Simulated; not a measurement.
**C₂H₅B₃ (charge +1, doublet): density, localisation and related maps**

The calculation's input:

```
crystal:
  periodic: [false, false, false]
  atoms:
    - {symbol: B, position_ang: [0.218452, 0.644976, 0.889474]}
    - {symbol: B, position_ang: [0.670898, -0.832393, -0.117913]}
    - {symbol: C, position_ang: [0.644703, 0.697159, -0.628392]}
    - {symbol: C, position_ang: [-0.730151, -0.591121, 0.643433]}
    - {symbol: B, position_ang: [-0.792781, 0.067590, -0.788536]}
    - {symbol: H, position_ang: [0.400976, 1.367724, 1.818871]}
    - {symbol: H, position_ang: [1.413286, -1.753474, -0.248403]}
    - {symbol: H, position_ang: [1.262765, 1.365351, -1.230790]}
    - {symbol: H, position_ang: [-1.430000, -1.157857, 1.260188]}
    - {symbol: H, position_ang: [-1.658142, 0.192044, -1.597931]}
basis:
  gaussian: {orbitals: def2-TZVP, initial_orbitals: start.molden}
total_charge: 1
magnetization: {spin_polarized: true, initial_magnetization: 1}
hamiltonian: {xc: pbe0, dispersion: d4}
scf: {omitted_lower_state_checks: [starts]}
output: {orbitals: {seedname: orbitals}}
```

Launched as:

```sh
dft run in.yaml --threads 2 --pin off --events-out ev --progress --plain --max-ram 4352MiB
```

Geometry: PBE0-D4/def2-SVP.

The calculation used UKS PBE0-D4/def2-TZVP.

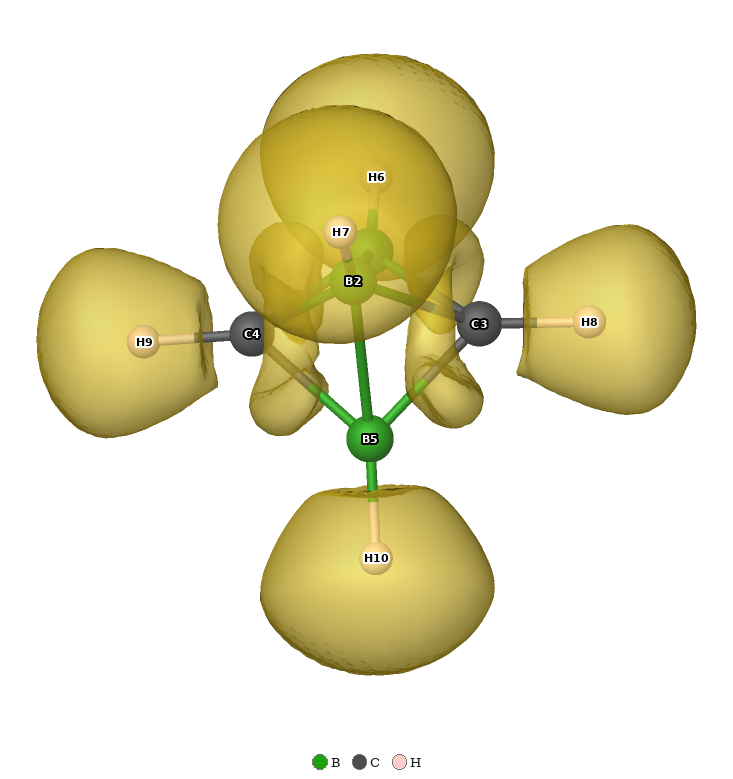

Figure 1. Isosurface of the ELF at 0.8 (yellow), seen at a tilt. Core shells and regions of very low density are left out.

Q: What do the ELF domains correspond to?

A: At this value the surface marks out two regions between bonded B–C atoms (shared pairs) and five regions around hydrogen nuclei. Profiles from the grid: C–B (1.58 Å): the ELF peaks at about 0.90 between the atoms, as expected for a shared electron pair. B–B (1.84 Å): the ELF reaches about 0.55 near the midpoint.

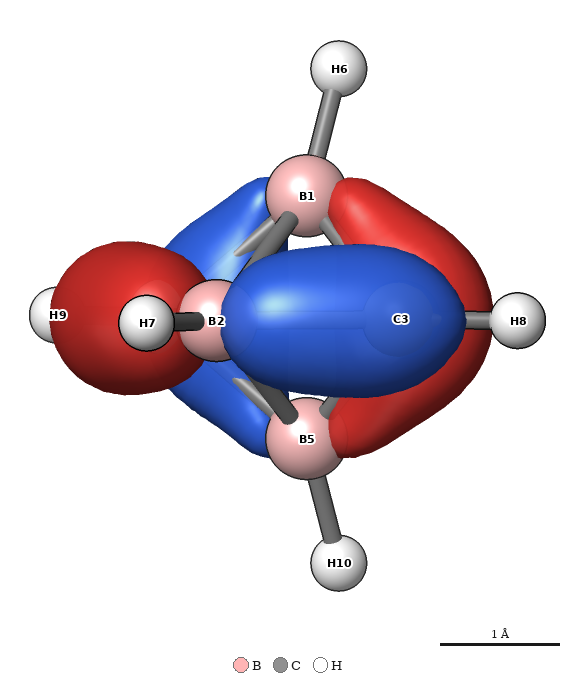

Figure 2. One frontier orbital at ±0.2 Å⁻³ᐟ² (blue and red are the two phases), seen at a tilt.

Q: Which orbital is it: HOMO (α) or LUMO (α)?

A: The HOMO (α), at −15.78 eV. By Hirshfeld shares it lies mainly on C4 (about 30 %), C3 (about 30 %), B2 (about 15 %), B1 (about 10 %) and B5 (about 10 %).

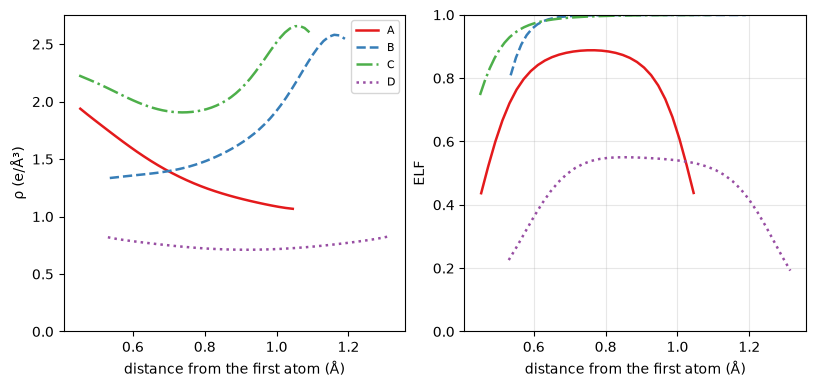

Figure 3. Electron density and electron localisation function along straight lines between neighbouring atoms. The curves leave out the atomic cores.

Q: Which curve belongs to which contact (B–B, B–H, C–B and C–H)? The first atom named is at distance zero.

A: Curve A: C–B (1.58 Å): ρ at the midpoint is about 1.3 e/Å³; the ELF peaks at about 0.90 between the atoms, as expected for a shared electron pair. Curve B: B–H (1.19 Å): ρ is about 1.4 e/Å³ halfway; the ELF climbs to about 1 towards the hydrogen, as it does in any bond to H; a covalent bond by its length. Curve C: C–H (1.09 Å): the density is about 2.1 e/Å³ at the midpoint; the ELF climbs to about 1 towards the hydrogen; a covalent bond by its length. Curve D: B–B (1.84 Å): the density is about 0.71 e/Å³ at the midpoint; the ELF reaches about 0.55 near the midpoint.

The PBE0-D4/def2-TZVP single point behind this (10 atoms in its input) took 9 s on 2 threads of Arm Neoverse N1. The host was shared, and the program was a development build.
